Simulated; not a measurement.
## LaHg: 7 runs along one coordinate

System: LaHg (P4mm, 2 atoms in the cell).
Method: DFT PBE, scalar-relativistic, plane waves, PAW, no spin polarisation.

The 7 runs differ only in the geometry, by an even scaling of the cell at fixed fractional positions. The structure was built on a prototype by a generator; it need not be a known phase.

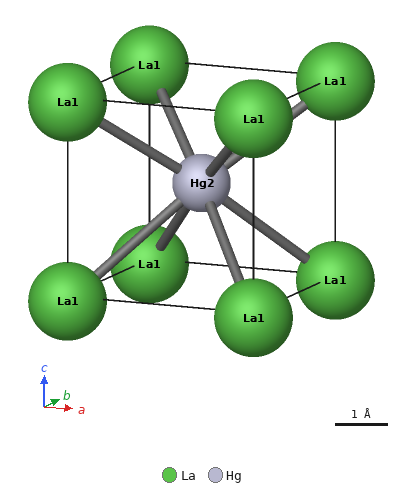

Figure 1. The structure of run 4 (ball-and-stick view of the cell of the calculation, set on other vectors, seen slightly off an axis; atoms are numbered from 1 in the order of the input).

**Input of run 4**
```yaml
crystal:
  lattice:
    - [3.9148296863, 0.0, 0.0]
    - [0.0, 3.9148296863, 0.0]
    - [0.0, 0.0, 3.9148296863]
  atoms:
    - { symbol: La, position: [-0.024675403, 0.0, 0.0] }
    - { symbol: Hg, position: [0.5170871642, 0.5, 0.5] }
basis:
  ecutwfc: 420
kpoints:
  mp_grid: { grid: [12, 12, 12] }
hamiltonian:
  xc: pbe
scf:
  occupations: { method: gaussian, width: 0.15 }
output:
  forces: true
  stress: true
  eigenvalues: true
```

Command:
```bash
dft run input.yaml --threads 2 --pin off --max-ram 5120MiB --backend cpu --events-out ev --progress --plain --runs-dir out
```

Lattice vectors (Å) and fractional positions of run 4:
```
   3.914830    0.000000    0.000000
   0.000000    3.914830    0.000000
   0.000000    0.000000    3.914830
La -0.024675  0.000000  0.000000
Hg  0.517087  0.500000  0.500000
```

Run 2 differs from it as follows:
```diff
-    - [3.9148296863, 0.0, 0.0]
-    - [0.0, 3.9148296863, 0.0]
-    - [0.0, 0.0, 3.9148296863]
+    - [3.8494520305, 0.0, 0.0]
+    - [0.0, 3.8494520305, 0.0]
+    - [0.0, 0.0, 3.8494520305]
```

**Results, with one run withheld**

| run | volume per atom (Å³) | free energy per atom, from the lowest run given (meV) | pressure (GPa) |
| --- | --- | --- | --- |
| 1 | 27.805 | 33.75 | 4.89 |
| 2 | 28.521 | ? | ? |
| 3 | 29.258 | 4.59 | 1.68 |
| 4 | 29.999 | 0.00 | 0.34 |
| 5 | 30.752 | 1.28 | −0.85 |
| 6 | 31.527 | 8.05 | −1.92 |
| 7 | 32.306 | 19.70 | −2.85 |

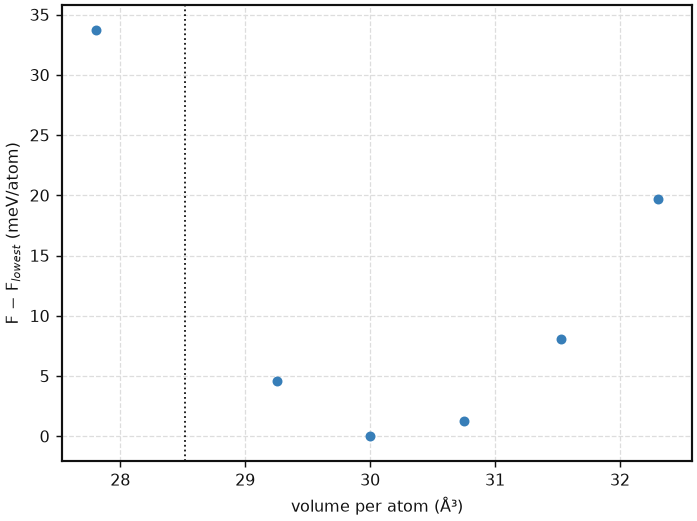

Figure 2. Free energy per atom of the runs given; the dotted line marks run 2.

Fit the runs given and predict run 2.

A cubic polynomial in V^(−2/3) (the Birch–Murnaghan form), fitted to the 6 runs given, misses them by under 0.01 meV per atom. With x = V^(−2/3) − 0.10309 Å⁻², it reads F = −0.20887 − 44.791 x + 9.8127e+05 x² + 2.257e+06 x³ (meV per atom). At run 2 it gives 15.73 meV per atom, and the run itself gives 15.73. The slope of the fit gives a pressure −dF/dV of 3.20 GPa there, and the run prints 3.20 GPa. The fit has its minimum at 30.202 Å³ per atom, where V d²F/dV² gives 49.2 GPa. Cell shape and fractional positions are held, so this is the stiffness under even scaling; the relaxed bulk modulus wasn't computed.

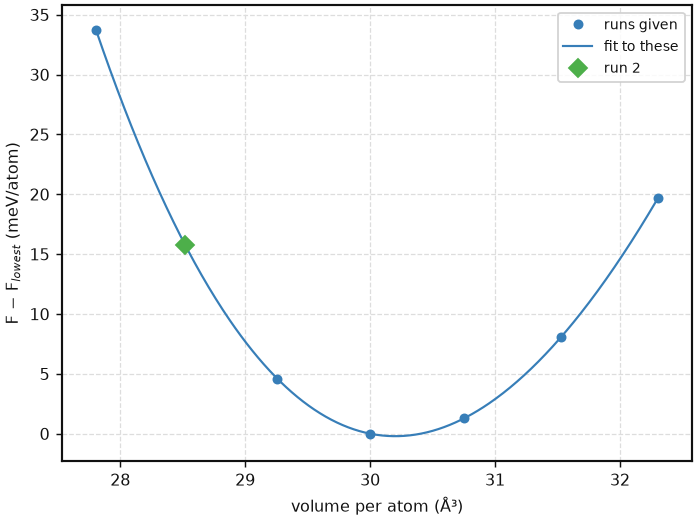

Figure 3. The fit and the withheld run.

**Output, shortened to warnings, some set-up lines, iterations and results (run 2)**
```
Basis set: ecut = 420 eV, 1141 PW (Γ), exchange–correlation on 54×54×54 points (8 copies of the dense FFT grid, shifted against one another)
Symmetry: 8 space group operations
k-points: 196 of 1728 (time reversal used)
Initial density: superposition of atomic densities (neutral atoms: chi_scale 0, normalization atom), corrected by the library's trained network
[...]
SCF iter   1: F=—  HF=-20064.518315 eV  |F-HF|=—  |Δ(HF+E_count)|=         —  Δρ=1.42e-3  dr2=1.07e-3  ethr=1.77e-3  ⟨swp⟩=4.4  Hψ=14959  notcnv=0
SCF iter   2: F=—  HF=-20064.518392 eV  |F-HF|=—  |Δ(HF+E_count)|=   7.67e-5  Δρ=8.36e-4  dr2=4.44e-4  ethr=3.46e-6  ⟨swp⟩=2.9  Hψ=8691  notcnv=0
SCF iter   3: F=—  HF=-20064.518441 eV  |F-HF|=—  |Δ(HF+E_count)|=   4.89e-5  Δρ=1.55e-4  dr2=1.12e-5  ethr=1.43e-6  ⟨swp⟩=2.3  Hψ=6052  notcnv=0
SCF iter   4: F=—  HF=-20064.518453 eV  |F-HF|=—  |Δ(HF+E_count)|=   1.23e-5  Δρ=4.31e-5  dr2=1.42e-6  ethr=3.60e-8  ⟨swp⟩=2.1  Hψ=6947  notcnv=0
SCF iter   5: F=—  HF=-20064.518454 eV  |F-HF|=—  |Δ(HF+E_count)|=   9.12e-8  Δρ=1.33e-5  dr2=1.28e-7  ethr=4.58e-9  ⟨swp⟩=2.1  Hψ=5660  notcnv=0
SCF iter   6: F=-20064.518454 eV  HF=-20064.518454 eV  |F-HF|=1.80e-9  |Δ(HF+E_count)|=   2.47e-8  Δρ=4.58e-6  dr2=1.19e-8  ethr=3.23e-10  ⟨swp⟩=5.6  Hψ=16150  notcnv=0
SCF 1 converged in 6 iterations: F = -20064.518454 eV  dr2 = 1.19e-8
SCF converged after 6 iterations
Free energy (F): -20064.518454 eV
Harris-Foulkes:  -20064.518454 eV  (|F-HF|=1.80e-9)
Internal energy: -20064.485897 eV  (E = F + TS)
E sigma→0 (E₀):  -20064.502175 eV
Entropy (-TS):   -0.032556 eV (-16.278 meV/atom)
Fermi energy:    13.802619 eV
--- Per-component energies (eV) ---
  E_band       = -438.193720
  E_kinetic    = 797.602077
  E_local      = -3283.736087  (includes V_loc(G=0)·N_el)
  E_nonlocal   = 165.240682
  E_hartree    = 1399.222176
  E_xc         = -361.329730
  E_vxc        = -411.983789  (∫ρ·V_xc dr)
  E_paw        = -15359.708871  (= ΣΔE_a)
  E_vpaw       = -503.759358  (= ΣTr[D̂ρ^β])
  E_aug_tail   = 0.000932  (compensation charges beyond the density's cutoff)
  E_ewald      = -3421.777075
  E_smearing   = -0.032556  (= −TS)
  E_closure    = 0.000000  (closes the sum)
  Σ components = -20064.518454   (vs F -20064.518454, Δ=0.00e0)
--- Forces (eV/Å), atoms counted from 1 ---
  atom   1  La     0.33419079     0.00000000     0.00000000
  atom   2  Hg    -0.33424028    -0.00000000     0.00000000
  max |Σ_I F_I| component: 4.95e-5 eV/Å
--- Stress (GPa, compression-positive) ---
        3.099906       0.000000       0.000000
        0.000000       3.253234       0.000000
        0.000000       0.000000       3.253234
  P = ⅓ Tr σ = 3.2021 GPa (32.021 kbar)
```

Notes: Spin–orbit coupling is left out, which matters for Hg.

Run times: 7 timed runs behind this (PBE single point; inputs of 2 atoms) took 9.3 to 11 s of wall time each (median 11 s), on 2 threads of Arm Neoverse V1. The hosts were shared, so the times are rough. The program was a development build.
